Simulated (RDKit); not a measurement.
**C2H6OSi (SMILES C=CO[SiH3]) at 3 levels**

Aim: a comparison of 3 runs (MMFF94, UFF, extended Hückel) of C2H6OSi. 

Program for the calculation: RDKit 2026.09.1.

## (1) The system as given

The species is C2H6OSi (10 atoms), meant as a singlet with charge 0. SMILES: `C=CO[SiH3]`. The shape is that of a GFN2-xTB optimisation. This is one conformer, not always the lowest.

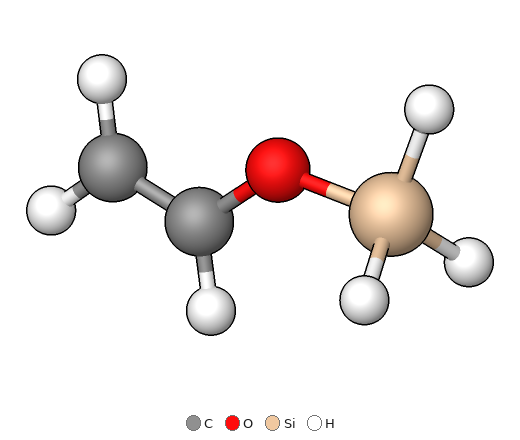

Viewed from a chosen angle; carbon grey, oxygen red, silicon light orange, hydrogen white.

## (2) A single-point energy at MMFF94 (run 1)

File mol.sdf:

```

     RDKit          3D

 10  9  0  0  0  0  0  0  0  0999 V2000
   -0.9995    0.7843    1.6592 C   0  0  0  0  0  0  0  0  0  0  0  0
   -0.7098    0.3911    0.4309 C   0  0  0  0  0  0  0  0  0  0  0  0
    0.4694   -0.1759    0.1164 O   0  0  0  0  0  0  0  0  0  0  0  0
    1.0887   -0.7379   -1.2788 Si  0  0  0  0  0  4  0  0  0  0  0  0
   -1.9466    1.2348    1.8853 H   0  0  0  0  0  0  0  0  0  0  0  0
   -0.2952    0.6639    2.4626 H   0  0  0  0  0  0  0  0  0  0  0  0
   -1.4131    0.5080   -0.3864 H   0  0  0  0  0  0  0  0  0  0  0  0
    2.3845   -1.1795   -0.7958 H   0  0  0  0  0  0  0  0  0  0  0  0
    1.1629    0.3306   -2.2786 H   0  0  0  0  0  0  0  0  0  0  0  0
    0.2586   -1.8195   -1.8149 H   0  0  0  0  0  0  0  0  0  0  0  0
  2  1  2  0
  3  2  1  0
  4  3  1  0
  5  1  1  0
  6  1  1  0
  7  2  1  0
  8  4  1  0
  9  4  1  0
 10  4  1  0
M  END
$$$$
```

File ff.py:

```python
# MMFF94 energy with RDKit
import json
import numpy as np
from rdkit import Chem
from rdkit.Chem import AllChem

mol = Chem.MolFromMolFile("mol.sdf", removeHs=False)
symbols = [a.GetSymbol() for a in mol.GetAtoms()]
start = mol.GetConformer().GetPositions().copy()

props = AllChem.MMFFGetMoleculeProperties(mol, mmffVariant="MMFF94")
ff = AllChem.MMFFGetMoleculeForceField(mol, props)
e = ff.CalcEnergy()
g = np.array(ff.CalcGrad()).reshape(-1, 3)
print(f"MMFF94 energy {e:.5f} kcal/mol, gradient norm {np.linalg.norm(g):.4f} kcal/mol/angstrom")
print("atom  type  charge   gradient")
for i, a in enumerate(symbols):
    print(f"{a:<2}{i + 1:<3} {props.GetMMFFAtomType(i):4d} {props.GetMMFFPartialCharge(i):8.4f}  " + " ".join(f"{c:9.4f}" for c in g[i]))
names = ["Bond", "Angle", "StretchBend", "Oop", "Torsion", "VdW", "Ele"]
terms = []
for name in names:
    for other in names:
        getattr(props, f"SetMMFF{other}Term")(other == name)
    terms.append(AllChem.MMFFGetMoleculeForceField(mol, props).CalcEnergy())
    print(f"{name:<12} {terms[-1]:11.5f} kcal/mol")
json.dump(dict(symbols=symbols, start=start.tolist(), energy=e, gradient=g.tolist(), charges_other=[props.GetMMFFPartialCharge(i) for i in range(len(symbols))], atom_types=[str(props.GetMMFFAtomType(i)) for i in range(len(symbols))], energy_term_names=names, energy_terms=terms), open("results.json", "w"))
```

The run is started by

```bash
python ff.py
```

Output:

```text
MMFF94 energy 15.42619 kcal/mol, gradient norm 57.2097 kcal/mol/angstrom
atom  type  charge   gradient
C 1      2  -0.3000     0.9729   -2.4064   -9.0598
C 2      2  -0.0733    10.7043    2.6926   33.2349
O 3      6  -0.3741   -13.0217   -1.3427  -31.9306
Si4     19   0.8974    13.6686   -5.7061    0.4895
H 5      5   0.1500     7.7358   -3.6675   -1.9968
H 6      5   0.1500    -5.1111    0.9745   -5.3373
H 7      5   0.1500    -2.0614    0.9379    0.4599
H 8      5  -0.2000   -13.6708    7.4751    8.0322
H 9      5  -0.2000    -2.0717   -5.2651    4.3005
H 10     5  -0.2000     2.8552    6.3077    1.8075
Bond             1.18800 kcal/mol
Angle            9.03997 kcal/mol
StretchBend     -1.29015 kcal/mol
Oop              0.00000 kcal/mol
Torsion          0.00019 kcal/mol
VdW              1.82731 kcal/mol
Ele              4.66087 kcal/mol
```

Run time: 0.28 s. Hardware: 1 thread of Intel Xeon Platinum 8259CL at 2.50GHz (Skylake/Cascade Lake), shared host.

## (3) The energy at UFF (run 2)

mol.sdf is that of step 2.

File run.py:

```python
# UFF energy with RDKit
import json
import numpy as np
from rdkit import Chem
from rdkit.Chem import AllChem

m = Chem.MolFromMolFile("mol.sdf", removeHs=False)
symbols = [a.GetSymbol() for a in m.GetAtoms()]
start = m.GetConformer().GetPositions().copy()

ff = AllChem.UFFGetMoleculeForceField(m)
e = ff.CalcEnergy()
g = np.array(ff.CalcGrad()).reshape(-1, 3)
print(f"UFF energy {e:.5f} kcal/mol, gradient norm {np.linalg.norm(g):.4f} kcal/mol/angstrom")
json.dump(dict(symbols=symbols, start=start.tolist(), energy=e, gradient=g.tolist()), open("results.json", "w"))
```

The run is started by

```bash
python run.py
```

Output:

```text
UFF energy 12.96108 kcal/mol, gradient norm 156.1772 kcal/mol/angstrom
```

Wall time 0.36 s (1 thread of Intel Xeon Platinum 8259CL at 2.50GHz (Skylake/Cascade Lake), shared host).

## (4) Energy and one-electron properties at extended Hückel (run 3)

File mol.xyz:

```xyz
10

C     -0.999480     0.784280     1.659170
C     -0.709830     0.391110     0.430920
O      0.469440    -0.175920     0.116400
Si     1.088720    -0.737880    -1.278840
H     -1.946580     1.234790     1.885330
H     -0.295190     0.663940     2.462650
H     -1.413080     0.508040    -0.386420
H      2.384540    -1.179480    -0.795770
H      1.162890     0.330640    -2.278560
H      0.258560    -1.819530    -1.814900
```

File run.py:

```python
import json
import numpy as np
from rdkit import Chem
from rdkit.Chem import AllChem
from rdkit.Chem import rdDetermineBonds
from rdkit.Chem import rdEHTTools

molecule = Chem.MolFromXYZFile("mol.xyz")
symbols = [a.GetSymbol() for a in molecule.GetAtoms()]
start = molecule.GetConformer().GetPositions().copy()

ok, res = rdEHTTools.RunMol(molecule, keepOverlapAndHamiltonianMatrices=True)
if not ok:
    raise RuntimeError("the extended Hueckel run failed")
eps = np.array(res.GetOrbitalEnergies())
nel = res.numElectrons
homo = (nel + 1) // 2 - 1
print(f"{res.numOrbitals} orbitals, {nel} valence electrons, sum of one-electron energies {res.totalEnergy:.4f} eV")
for i in range(max(0, homo - 8), min(len(eps), homo + 6)):
    print(f"{i + 1:4d} {eps[i]:10.4f} eV", "(HOMO)" if i == homo else "(LUMO)" if i == homo + 1 else "")
q = np.array(res.GetAtomicCharges())
print("Mulliken charges:", " ".join(f"{a}{i + 1}={c:+.3f}" for i, (a, c) in enumerate(zip(symbols, q))))
op = res.GetReducedOverlapPopulationMatrix()
pairs = [(k, i, op[i * (i + 1) // 2 + k]) for i in range(len(symbols)) for k in range(i) if abs(op[i * (i + 1) // 2 + k]) > 0.1]
print("reduced overlap populations above 0.1")
for k, i, p in pairs:
    print(f"  {symbols[k]}{k + 1}-{symbols[i]}{i + 1} {p:7.3f}")
json.dump(dict(symbols=symbols, start=start.tolist(), energy=res.totalEnergy * 23.060548, homo=eps[homo], lumo=eps[homo + 1] if homo + 1 < len(eps) else None, orbital_energies=eps.round(4).tolist(), charges_mulliken=q.tolist(), bond_orders=[[k + 1, i + 1, round(p, 4)] for k, i, p in pairs], nel=nel), open("results.json", "w"))
```

The run is started by

```bash
python run.py
```

Output:

```text
22 orbitals, 24 valence electrons, sum of one-electron energies -438.6317 eV
   4   -19.4801 eV
   5   -16.3271 eV
   6   -15.6523 eV
   7   -15.6214 eV
   8   -15.2399 eV
   9   -14.6669 eV
  10   -14.6196 eV
  11   -13.8734 eV
  12   -12.6798 eV (HOMO)
  13    -7.5456 eV (LUMO)
  14     1.1209 eV
  15     5.2249 eV
  16     5.3999 eV
  17     7.7851 eV
Mulliken charges: C1=-0.282 C2=+0.458 O3=-0.899 Si4=+1.256 H5=+0.051 H6=+0.050 H7=+0.026 H8=-0.226 H9=-0.217 H10=-0.217
reduced overlap populations above 0.1
  C1-C2   1.307
  C2-O3   0.666
  O3-Si4   0.492
  C1-H5   0.796
  C1-H6   0.791
  C2-H7   0.802
  Si4-H8   0.744
  Si4-H9   0.740
  Si4-H10   0.740
```

Wall time 0.42 s (1 thread of Intel Xeon Platinum 8259CL at 2.50GHz (Skylake/Cascade Lake), shared host).

Atomic charges (e):

```csv
atom,Mulliken
C1,-0.282
C2,+0.458
O3,-0.899
Si4,+1.256
H5,+0.051
H6,+0.050
H7,+0.026
H8,-0.226
H9,-0.217
H10,-0.217
```

## (5) Overview of the runs

```csv
run,level,task,energy (Eh),largest force (eV/Å),wall time
1,MMFF94,energy,0.024583,1.519,0.28 s
2,UFF,energy,0.020655,5.084,0.36 s
3,extended Hückel,properties,-16.119416,–,0.42 s
```

## (6) What came out

| quantity | value |
| --- | --- |
| run 3: sum of orbital energies | -16.11942 Eh |
| run 3: HOMO energy | -12.68 eV |
| run 3: LUMO energy | -7.55 eV |
| run 3: HOMO–LUMO gap | 5.13 eV |

In words: Force-field and semi-empirical energies have zeros of their own, so their totals don't compare. All runs together took 1.1 s, the longest 0.42 s.
